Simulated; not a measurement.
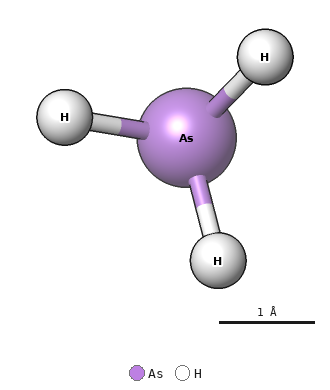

Fig. 1: The starting structure (ball-and-stick view, seen on its broad side). Bond lengths as drawn: As–H 1.51 Å.

**AsH3 (charge +1): geometry relaxation**

The run: geometry relaxation of AsH3, charge +1, multiplicity 2. Method and program: HF/6-31G*, UHF.

The geometry was optimised with HF/6-31G*. Figures and captions count atoms from 1; the log counts them from 0 in places.

**Input**
```yaml
crystal:
  periodic: [false, false, false]
  atoms:
    - {symbol: As, position_ang: [-0.206505, 0.466619, -0.331107]}
    - {symbol: H, position_ang: [0.349555, 0.645101, 1.063716]}
    - {symbol: H, position_ang: [-1.082308, -0.703862, 0.055586]}
    - {symbol: H, position_ang: [0.939258, -0.407958, -0.788196]}
basis:
  gaussian: {orbitals: "6-31G*"}
total_charge: 1
hamiltonian: {xc: hf}
relax: {}
magnetization: {spin_polarized: true, initial_magnetization: 1}
```

Machine: 1 thread of Arm Neoverse N1, 24 GiB of memory available, shared host.

Launched with:
```bash
dft run input.yaml --threads 1 --pin off --max-ram 3480MiB --events-out events.jsonl --progress --plain --runs-dir runs
```

**What the program printed**
```
The last accepted step is kept in runs//last_step.txt (removed where the run ends without a failure and the disk answers)
Functional definition: HF
  name "HF"
  exchange = exact_x
  correlation = 0
454 factors; integrals over basis functions are off by at most 5.2e-4 eV
mean field evaluation 1: about -60824.8011 eV, gradient 7.7e0 eV
mean field evaluation 2: about -60824.8146 eV, gradient 7.7e0 eV
mean field evaluation 4: about -60825.2935 eV, gradient 1.3e0 eV
mean field evaluation 8: about -60825.3047 eV, gradient 8.1e-4 eV
mean field -60825.30465813 eV, -2235.2887173140 hartree, gradient 6.3e-6 eV, S^2 0.753259; 0 other end points of the search recorded, 0 dependent functions left out
the calculation of the forces begins
reference -60825.30465813 eV, -2235.2887173140 hartree; 18, 17 occupied and 23, 24 virtual orbitals, 454 factors
relax step   1: F+E_penalty+E_count = -60825.30465813 eV  Δ(F+E_penalty+E_count) = +0.000e0 eV  max|allowed force component| = 2.836e0 eV/Å  Δτ_max = 0.0000 Å  (36 SCF iters, accepted)
these checks for a lower state are left out or cut short: starts, cluster_reference, orbital_swaps, neighbouring_geometries, increment
454 factors; integrals over basis functions are off by at most 4.7e-4 eV
mean field evaluation 16: about -60825.9759 eV, gradient 3.1e-4 eV
mean field -60825.97585767 eV, -2235.3133834420 hartree, gradient 1.2e-5 eV, S^2 0.753674; 0 other end points of the search recorded, 0 dependent functions left out
the calculation of the forces begins
reference -60825.97585767 eV, -2235.3133834420 hartree; 18, 17 occupied and 23, 24 virtual orbitals, 454 factors
relax step   2: F+E_penalty+E_count = -60825.97585767 eV  Δ(F+E_penalty+E_count) = -6.712e-1 eV  max|allowed force component| = 9.935e-1 eV/Å  Δτ_max = 0.1930 Å  (33 SCF iters, accepted)
these checks for a lower state are left out or cut short: starts, cluster_reference, orbital_swaps, neighbouring_geometries, increment
454 factors; integrals over basis functions are off by at most 4.5e-4 eV
mean field -60826.04152658 eV, -2235.3157967301 hartree, gradient 1.2e-5 eV, S^2 0.754802; 0 other end points of the search recorded, 0 dependent functions left out
the calculation of the forces begins
reference -60826.04152658 eV, -2235.3157967301 hartree; 18, 17 occupied and 23, 24 virtual orbitals, 454 factors
relax step   3: F+E_penalty+E_count = -60826.04152658 eV  Δ(F+E_penalty+E_count) = -6.567e-2 eV  max|allowed force component| = 1.696e-1 eV/Å  Δτ_max = 0.0795 Å  (33 SCF iters, accepted)
these checks for a lower state are left out or cut short: starts, cluster_reference, orbital_swaps, neighbouring_geometries, increment
454 factors; integrals over basis functions are off by at most 4.4e-4 eV
mean field evaluation 32: about -60826.0437 eV, gradient 1.4e-5 eV
mean field -60826.04368969 eV, -2235.3158762228 hartree, gradient 1.4e-5 eV, S^2 0.755028; 0 other end points of the search recorded, 0 dependent functions left out
the calculation of the forces begins
reference -60826.04368969 eV, -2235.3158762228 hartree; 18, 17 occupied and 23, 24 virtual orbitals, 454 factors
relax step   4: F+E_penalty+E_count = -60826.04368969 eV  Δ(F+E_penalty+E_count) = -2.163e-3 eV  max|allowed force component| = 1.166e-2 eV/Å  Δτ_max = 0.0113 Å  (28 SCF iters, accepted)
these checks for a lower state are left out or cut short: starts, cluster_reference, orbital_swaps, neighbouring_geometries, increment
454 factors; integrals over basis functions are off by at most 4.4e-4 eV
mean field -60826.04370540 eV, -2235.3158768002 hartree, gradient 2.5e-5 eV, S^2 0.755058; 0 other end points of the search recorded, 0 dependent functions left out
the calculation of the forces begins
reference -60826.04370540 eV, -2235.3158768002 hartree; 18, 17 occupied and 23, 24 virtual orbitals, 454 factors
relax step   5: F+E_penalty+E_count = -60826.04370540 eV  Δ(F+E_penalty+E_count) = -1.571e-5 eV  max|allowed force component| = 8.956e-4 eV/Å  Δτ_max = 0.0014 Å  (23 SCF iters, accepted)
```

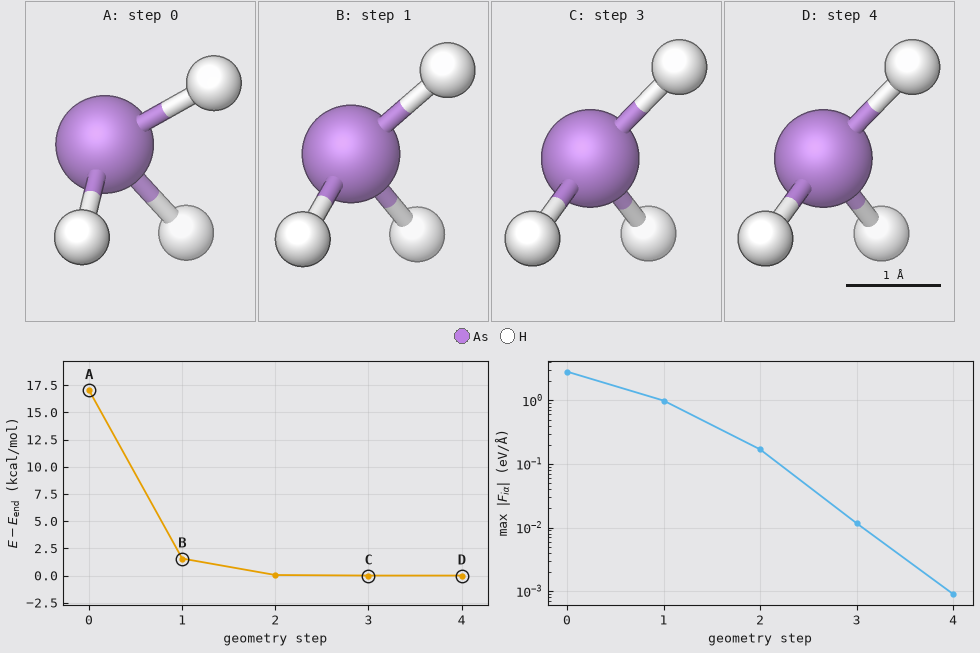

Fig. 2: Frames of the relaxation (ball-and-stick view, seen at a tilt) above the curves, on which the letters mark them (the first geometry is step 0 here and step 1 in the log).

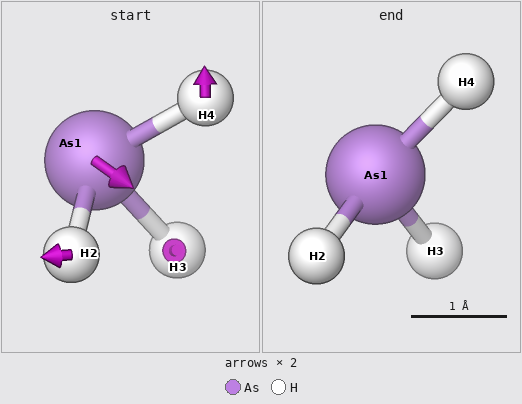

Fig. 3: Before (left) and after (right) the relaxation, at one scale (ball-and-stick view, seen at a tilt). The pink arrows give the displacements, magnified 2 times. The largest move after the best rigid fit is that of As1, 0.29 Å. Largest moves by element: As 0.29 Å, H 0.17 Å. Distances before and after: As1–H2 1.512 → 1.485 Å. Among the angles that change: H2–As1–H3 93.9° → 112.0°. Over 4 geometry steps the energy falls by 17.0 kcal/mol. Largest force component: 2.8 eV/Å at the start, 0.0009 eV/Å at the end. (Atoms are counted from 1 in the order of the input.)

```
454 factors; integrals over basis functions are off by at most 4.4e-4 eV
mean field -60826.04370540 eV, -2235.3158768002 hartree, gradient 2.5e-5 eV, S^2 0.755058; 1 other end points of the search recorded, 0 dependent functions left out
the calculation of the forces begins
reference -60826.04370540 eV, -2235.3158768002 hartree; 18, 17 occupied and 23, 24 virtual orbitals, 454 factors
Total energy: -60826.04370540 eV, -2235.3158768002 hartree
Atom 0 at    -0.109673     0.247806    -0.175849 Å, force     0.000279    -0.000631     0.000448 eV/Å
Atom 1 at     0.349207     0.809108     1.120398 Å, force     0.000103     0.000769     0.000515 eV/Å
Atom 2 at    -1.245518    -0.693287    -0.002398 Å, force    -0.000896    -0.000172    -0.000188 eV/Å
Atom 3 at     1.005984    -0.363727    -0.942153 Å, force     0.000514     0.000035    -0.000776 eV/Å
Dipole moment:     0.031254    -0.070625     0.050112 e Å
```

**Trajectory as extended XYZ (Å, eV, eV/Å), 5 frames, from step=1 to step=5**
```
4
Properties=species:S:1:pos:R:3:forces:R:3 step=1 energy=-60825.30466
As   -0.2065    0.4666   -0.3311    1.2551  -2.8362   2.0124
H     0.3496    0.6451    1.0637   -0.3189   1.2291  -0.3329
H    -1.0823   -0.7039    0.0556   -0.8263   0.7511  -0.6902
H     0.9393   -0.4080   -0.7882   -0.1099   0.8559  -0.9892
4
Properties=species:S:1:pos:R:3:forces:R:3 step=2 energy=-60825.97586
As   -0.1410    0.3186   -0.2261    0.4397  -0.9935   0.7049
H     0.3552    0.7728    1.1219   -0.2011   0.1755  -0.4203
H    -1.2167   -0.7081    0.0152    0.0773   0.4378  -0.2243
H     1.0025   -0.3833   -0.9111   -0.3158   0.3802  -0.0603
4
Properties=species:S:1:pos:R:3:forces:R:3 step=3 energy=-60826.04153
As   -0.1140    0.2576   -0.1828    0.0751  -0.1696   0.1204
H     0.3510    0.8069    1.1240   -0.0518  -0.0199  -0.1311
H    -1.2456   -0.6973   -0.0002    0.0849   0.1089  -0.0349
H     1.0086   -0.3673   -0.9410   -0.1081   0.0806   0.0457
4
Properties=species:S:1:pos:R:3:forces:R:3 step=4 energy=-60826.04369
As   -0.1102    0.2489   -0.1766    0.0052  -0.0117   0.0083
H     0.3493    0.8085    1.1203   -0.0017   0.0040  -0.0027
H    -1.2450   -0.6935   -0.0021   -0.0018   0.0038  -0.0028
H     1.0059   -0.3640   -0.9416   -0.0016   0.0039  -0.0029
4
Properties=species:S:1:pos:R:3:forces:R:3 step=5 energy=-60826.04370
As   -0.1097    0.2478   -0.1758    0.0003  -0.0006   0.0004
H     0.3492    0.8091    1.1204    0.0001   0.0008   0.0005
H    -1.2455   -0.6933   -0.0024   -0.0009  -0.0002  -0.0002
H     1.0060   -0.3637   -0.9422    0.0005   0.0000  -0.0008
```

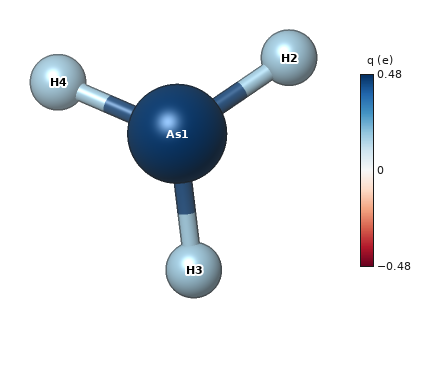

Fig. 4: Mulliken charges, as the colour of each atom (ball-and-stick view, seen on its broad side; atoms are numbered from 1 in the order of the input). By element: As +0.46 and H +0.18 e.

**Summary**

| quantity | value |
| --- | --- |
| outcome | converged |
| total energy | −2235.315877 hartree |
| basis functions | 41 |
| largest force | 0.001 eV/Å |
| ⟨S²⟩ | 0.755 |
| SCF solution under orbital rotations | stable |
| wall time | 5.4 s |
| peak memory | 0.087 GiB |
